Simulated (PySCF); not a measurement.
**GeH4S: core binding energies at several levels of theory**

How much do the core binding energies of GeH4S (`[SH][GeH3]`) depend on the level of theory, and what does each level cost?

The runs use PySCF 2.14.0, with density-fitted response routines of our own; the level of theory stands in each step. All values are computed, except where a source is named. Atoms count from 0, in the outputs and in this text.

## Step 1: The starting structure

6 atoms, charge 0, multiplicity 1; geometry from: GFN2-xTB. The atoms were then displaced at random by about 0.01 Å, so the start is not that level's minimum.

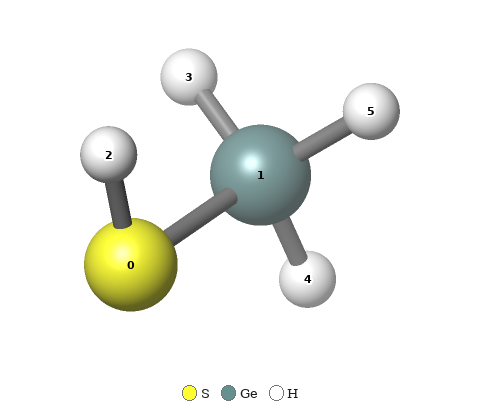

The starting geometry (sulfur yellow, germanium teal, hydrogen white), atoms numbered.

## Step 2: Geometry optimisation at PBE0-D3(BJ)/def2-SVP

Job settings and geometry (Å):

```
{"job": {"xc": "PBE0", "basis": "def2-SVP", "d3": "d3bj", "grid": 1, "shake": 0.01, "kind": "geom"}, "charge": 0, "multiplicity": 1}
S      1.478990    -0.872190    -0.282920
Ge    -0.546060     0.013530    -0.027070
H      2.070280     0.212940     0.189180
H     -0.762510     0.339400     1.415970
H     -1.527070    -1.006180    -0.508780
H     -0.689470     1.282480    -0.831040
```

Started as:

```
> OMP_NUM_THREADS=1 python probes_run.py task.json out
```

This one command runs all jobs of the session in turn.

Output:

```text
step   0  E = -2476.81877987  max force = 0.015905
step   1  E = -2476.82069357  max force = 0.004907
step   2  E = -2476.82092131  max force = 0.000343
step   3  E = -2476.82092747  max force = 0.000195
optimisation converged
```

Run time: 11 s. Hardware: 1 thread of Arm Neoverse N1, shared host; peak memory 0.31 GiB.

Step by step:

```
step  energy from step 0 (eV)  largest force component (eV/Å)
   0                   0.0000                          0.8179
   1                  -0.0521                          0.2523
   2                  -0.0583                          0.0176
   3                  -0.0584                          0.0100
```

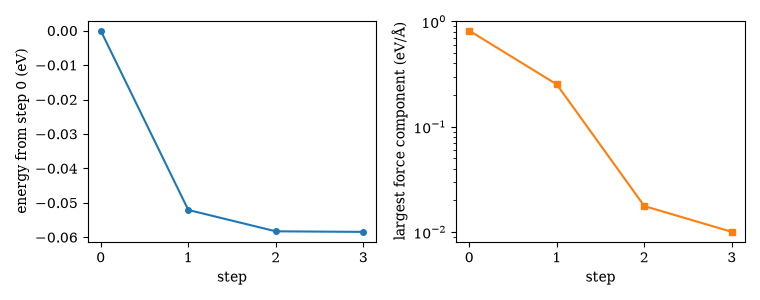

Energy and largest force along the relaxation.

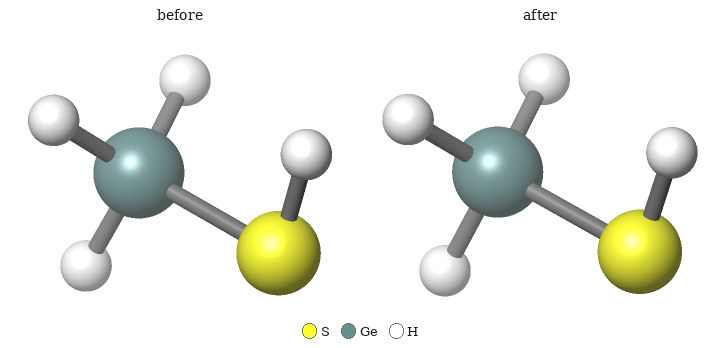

Before and after, at one scale.

Close pairs (by a distance rule), those that changed most:

```
  bond  before (Å)  after (Å)  change (Å)
Ge1–H3       1.495      1.539      +0.044
Ge1–H4       1.495      1.535      +0.040
Ge1–H5       1.509      1.539      +0.030
 S0–H2       1.323      1.351      +0.028
S0–Ge1       2.225      2.231      +0.006
```

The next job starts from the end point, and lists it.

```
                         at the end point                 value
  point group (found at 0.08 Å tolerance)                    Cs
rotational constants (GHz, main isotopes)  61.869, 4.169, 4.109
                        dipole moment (D)                  1.39
```

## Step 3: X-ray photoelectron lines: SCAN, X2C

Job settings and geometry (Å):

```
{"job": {"kind": "xps"}, "charge": 0, "multiplicity": 1}
S      1.443236    -1.017681    -0.392483
Ge    -0.589939    -0.145668    -0.103498
H      2.089732     0.074574     0.069925
H     -0.837442     0.171859     1.381949
H     -1.559780    -1.232068    -0.587425
H     -0.756455     1.134272    -0.941925
```

Method: delta-SCF UKS SCAN, pcX-2 on the ionised atom, pcseg-1 elsewhere, spin-free X2C.

Output:

```text
ground state, core basis on atom 0 (S), 107 functions
  cycle   1  E = -2495.68903492  |g| = 2.55e-01
  cycle   2  E = -2495.67452598  |g| = 3.27e-01
  cycle   3  E = -2495.70526151  |g| = 4.29e-02
  cycle   4  E = -2495.70577107  |g| = 1.20e-02
  cycle   5  E = -2495.70581205  |g| = 3.63e-03
  cycle   6  E = -2495.70581542  |g| = 9.39e-04
  cycle   7  E = -2495.70581605  |g| = 2.50e-04
  E(ground) = -2495.83517631 Eh
hole in S 1s of atom 0
  cycle   1  E = -2403.46592943  |g| = 5.08e+00
  cycle   2  E = -2403.89332452  |g| = 2.11e+00
  cycle   3  E = -2404.35513607  |g| = 7.95e-01
  cycle   4  E = -2404.63559239  |g| = 2.88e-01
  cycle   5  E = -2404.67849685  |g| = 5.37e-02
  cycle   6  E = -2404.67965978  |g| = 1.88e-02
  cycle   7  E = -2404.67983019  |g| = 3.87e-03
  cycle   8  E = -2404.67983931  |g| = 1.14e-03
  cycle   9  E = -2404.67983796  |g| = 2.46e-04
  E(ion) = -2404.80131486 Eh   <S^2> = 0.7514   hole on atom = 1.000   binding energy = 2477.158 eV
hole in S 2p of atom 0
  cycle   1  E = -2489.02645890  |g| = 1.52e+00
  cycle   2  E = -2489.02150953  |g| = 1.19e+00
  cycle   3  E = -2489.43593526  |g| = 2.22e-01
  cycle   4  E = -2489.46086996  |g| = 8.17e-02
  cycle   5  E = -2489.46454252  |g| = 2.63e-02
  cycle   6  E = -2489.46488529  |g| = 7.67e-03
  cycle   7  E = -2489.46492394  |g| = 9.77e-04
  cycle   8  E = -2489.46492520  |g| = 3.51e-04
  E(ion) = -2489.60243097 Eh   <S^2> = 0.7530   hole on atom = 1.001   binding energy = 169.602 eV
  2p3/2 = 169.365 eV   2p1/2 = 170.613 eV
```

Run time: 6.3 s. Hardware: 1 thread of Arm Neoverse N1, shared host; peak memory 0.31 GiB.

The holes in one table. −ε is the ground-state orbital energy:

```
     hole  stands for             environment  ΔSCF (eV; 2p as the shell's mean)  −ε (eV)   ⟨S²⟩
S1s on S0          S0  sulfur bonded to Ge, H                            2477.16   2415.0  0.751
S2p on S0          S0  sulfur bonded to Ge, H                             169.78    158.1  0.753
```

With the spin-orbit splitting: S0 2p3/2 169.37, 2p1/2 170.61 eV. The table gives each 2p level as the mean over the whole 2p shell (two parts 2p3/2, one part 2p1/2), which differs a little from the single hole in the log.

## Step 4: Core holes by ΔSCF: B3LYP, X2C

Same as in step 3 but for these lines:

```diff
@@ -1,2 +1,2 @@
-{"job": {"kind": "xps"}, "charge": 0, "multiplicity": 1}
+{"job": {"kind": "xps", "xc": "B3LYP"}, "charge": 0, "multiplicity": 1}
 S      1.443236    -1.017681    -0.392483
```

With the program's defaults for keys left out, this is: delta-SCF UKS B3LYP, pcX-2 on the ionised atom, pcseg-1 elsewhere, spin-free X2C.

Output:

```text
ground state, core basis on atom 0 (S), 107 functions
  cycle   1  E = -2495.76231705  |g| = 2.55e-01
  cycle   2  E = -2495.75213382  |g| = 3.27e-01
  cycle   3  E = -2495.78236285  |g| = 1.84e-02
  cycle   4  E = -2495.78243080  |g| = 5.58e-03
  cycle   5  E = -2495.78243481  |g| = 2.09e-03
  cycle   6  E = -2495.78243755  |g| = 3.12e-04
  E(ground) = -2495.78589820 Eh
hole in S 1s of atom 0
  cycle   1  E = -2403.62464716  |g| = 5.14e+00
  cycle   2  E = -2404.10758061  |g| = 2.10e+00
  cycle   3  E = -2404.62001134  |g| = 6.67e-01
  cycle   4  E = -2404.80179169  |g| = 2.10e-01
  cycle   5  E = -2404.82598464  |g| = 2.64e-02
  cycle   6  E = -2404.82629970  |g| = 8.77e-03
  cycle   7  E = -2404.82633832  |g| = 4.97e-04
  cycle   8  E = -2404.82633785  |g| = 2.49e-04
  E(ion) = -2404.82985039 Eh   <S^2> = 0.7515   hole on atom = 1.000   binding energy = 2475.040 eV
hole in S 2p of atom 0
  cycle   1  E = -2489.13130739  |g| = 1.52e+00
  cycle   2  E = -2489.17643634  |g| = 1.15e+00
  cycle   3  E = -2489.54673581  |g| = 1.41e-01
  cycle   4  E = -2489.55692824  |g| = 5.98e-02
  cycle   5  E = -2489.55893781  |g| = 1.09e-02
  cycle   6  E = -2489.55900235  |g| = 7.55e-04
  cycle   7  E = -2489.55900153  |g| = 2.00e-04
  E(ion) = -2489.56253130 Eh   <S^2> = 0.7518   hole on atom = 1.001   binding energy = 169.346 eV
  2p3/2 = 169.057 eV   2p1/2 = 170.287 eV
```

Run time: 8.2 s. Hardware: 1 thread of Arm Neoverse N1, shared host; peak memory 0.36 GiB.

Binding energies by hole, beside the orbital energy of the ground state; the difference holds orbital relaxation and, for a density functional, its self-interaction error:

```
     hole  stands for             environment  ΔSCF (eV; 2p as the shell's mean)  −ε (eV)   ⟨S²⟩
S1s on S0          S0  sulfur bonded to Ge, H                            2475.04   2425.1  0.752
S2p on S0          S0  sulfur bonded to Ge, H                             169.47    160.3  0.752
```

With the spin-orbit splitting: S0 2p3/2 169.06, 2p1/2 170.29 eV. The table gives each 2p level as the mean over the whole 2p shell (two parts 2p3/2, one part 2p1/2), which differs a little from the single hole in the log.

## Step 5: Core holes by ΔSCF: PBE0, X2C

Same as in step 4 but for these lines:

```diff
@@ -1,2 +1,2 @@
-{"job": {"kind": "xps", "xc": "B3LYP"}, "charge": 0, "multiplicity": 1}
+{"job": {"kind": "xps", "xc": "PBE0"}, "charge": 0, "multiplicity": 1}
 S      1.443236    -1.017681    -0.392483
```

Level: delta-SCF UKS PBE0, pcX-2 on the ionised atom, pcseg-1 elsewhere, spin-free X2C.

Output:

```text
ground state, core basis on atom 0 (S), 107 functions
  cycle   1  E = -2495.28239270  |g| = 2.38e-01
  cycle   2  E = -2495.27848710  |g| = 2.76e-01
  cycle   3  E = -2495.30032487  |g| = 1.69e-02
  cycle   4  E = -2495.30036829  |g| = 5.00e-03
  cycle   5  E = -2495.30037471  |g| = 2.00e-03
  cycle   6  E = -2495.30037515  |g| = 2.26e-04
  E(ground) = -2495.30314067 Eh
hole in S 1s of atom 0
  cycle   1  E = -2403.16588344  |g| = 5.13e+00
  cycle   2  E = -2403.75089132  |g| = 1.97e+00
  cycle   3  E = -2404.22147312  |g| = 5.68e-01
  cycle   4  E = -2404.35186352  |g| = 1.71e-01
  cycle   5  E = -2404.36790627  |g| = 2.11e-02
  cycle   6  E = -2404.36810857  |g| = 6.14e-03
  cycle   7  E = -2404.36812524  |g| = 3.68e-04
  E(ion) = -2404.37094984 Eh   <S^2> = 0.7516   hole on atom = 1.000   binding energy = 2474.391 eV
hole in S 2p of atom 0
  cycle   1  E = -2488.65638290  |g| = 1.51e+00
  cycle   2  E = -2488.76195689  |g| = 1.06e+00
  cycle   3  E = -2489.07526850  |g| = 1.20e-01
  cycle   4  E = -2489.08274505  |g| = 5.07e-02
  cycle   5  E = -2489.08416812  |g| = 8.91e-03
  cycle   6  E = -2489.08421006  |g| = 7.39e-04
  cycle   7  E = -2489.08420898  |g| = 1.85e-04
  E(ion) = -2489.08704292 Eh   <S^2> = 0.7521   hole on atom = 1.001   binding energy = 169.149 eV
  2p3/2 = 168.856 eV   2p1/2 = 170.082 eV
```

Wall time 7.8 s (1 thread of Arm Neoverse N1, shared host); peak memory 0.36 GiB.

The holes in one table. −ε is the ground-state orbital energy:

```
     hole  stands for             environment  ΔSCF (eV; 2p as the shell's mean)  −ε (eV)   ⟨S²⟩
S1s on S0          S0  sulfur bonded to Ge, H                            2474.39   2429.8  0.752
S2p on S0          S0  sulfur bonded to Ge, H                             169.26    161.5  0.752
```

With the spin-orbit splitting: S0 2p3/2 168.86, 2p1/2 170.08 eV. The table gives each 2p level as the mean over the whole 2p shell (two parts 2p3/2, one part 2p1/2), which differs a little from the single hole in the log.

## Step 6: Core holes by ΔSCF: PBE, X2C

Same as in step 5 but for these lines:

```diff
@@ -1,2 +1,2 @@
-{"job": {"kind": "xps", "xc": "PBE0"}, "charge": 0, "multiplicity": 1}
+{"job": {"kind": "xps", "xc": "PBE"}, "charge": 0, "multiplicity": 1}
 S      1.443236    -1.017681    -0.392483
```

Level: delta-SCF UKS PBE, pcX-2 on the ionised atom, pcseg-1 elsewhere, spin-free X2C.

Output:

```text
ground state, core basis on atom 0 (S), 107 functions
  cycle   1  E = -2495.20047520  |g| = 2.74e-01
  cycle   2  E = -2495.16791275  |g| = 4.28e-01
  cycle   3  E = -2495.22217535  |g| = 4.08e-02
  cycle   4  E = -2495.22265548  |g| = 1.40e-02
  cycle   5  E = -2495.22271387  |g| = 4.01e-03
  cycle   6  E = -2495.22271330  |g| = 1.13e-03
  cycle   7  E = -2495.22271827  |g| = 1.31e-04
  E(ground) = -2495.22655339 Eh
hole in S 1s of atom 0
  cycle   1  E = -2403.12929661  |g| = 5.17e+00
  cycle   2  E = -2403.29721707  |g| = 2.38e+00
  cycle   3  E = -2403.78658605  |g| = 1.00e+00
  cycle   4  E = -2404.26440051  |g| = 3.49e-01
  cycle   5  E = -2404.33654844  |g| = 7.28e-02
  cycle   6  E = -2404.33903780  |g| = 2.82e-02
  cycle   7  E = -2404.33948345  |g| = 1.77e-03
  cycle   8  E = -2404.33948420  |g| = 9.42e-04
  cycle   9  E = -2404.33948604  |g| = 2.27e-04
  E(ion) = -2404.34340127 Eh   <S^2> = 0.7512   hole on atom = 1.000   binding energy = 2473.057 eV
hole in S 2p of atom 0
  cycle   1  E = -2488.59132378  |g| = 1.53e+00
  cycle   2  E = -2488.42683316  |g| = 1.35e+00
  cycle   3  E = -2488.98111078  |g| = 2.41e-01
  cycle   4  E = -2489.01368132  |g| = 1.08e-01
  cycle   5  E = -2489.02082696  |g| = 2.60e-02
  cycle   6  E = -2489.02122738  |g| = 1.31e-03
  cycle   7  E = -2489.02122801  |g| = 4.89e-04
  E(ion) = -2489.02515942 Eh   <S^2> = 0.7513   hole on atom = 1.001   binding energy = 168.749 eV
  2p3/2 = 168.481 eV   2p1/2 = 169.722 eV
```

Wall time 4.6 s (1 thread of Arm Neoverse N1, shared host); peak memory 0.36 GiB.

The holes in one table. −ε is the ground-state orbital energy:

```
     hole  stands for             environment  ΔSCF (eV; 2p as the shell's mean)  −ε (eV)   ⟨S²⟩
S1s on S0          S0  sulfur bonded to Ge, H                            2473.06   2403.0  0.751
S2p on S0          S0  sulfur bonded to Ge, H                             168.89    154.8  0.751
```

With the spin-orbit splitting: S0 2p3/2 168.48, 2p1/2 169.72 eV. The table gives each 2p level as the mean over the whole 2p shell (two parts 2p3/2, one part 2p1/2), which differs a little from the single hole in the log.

[end of part 1 of 2]
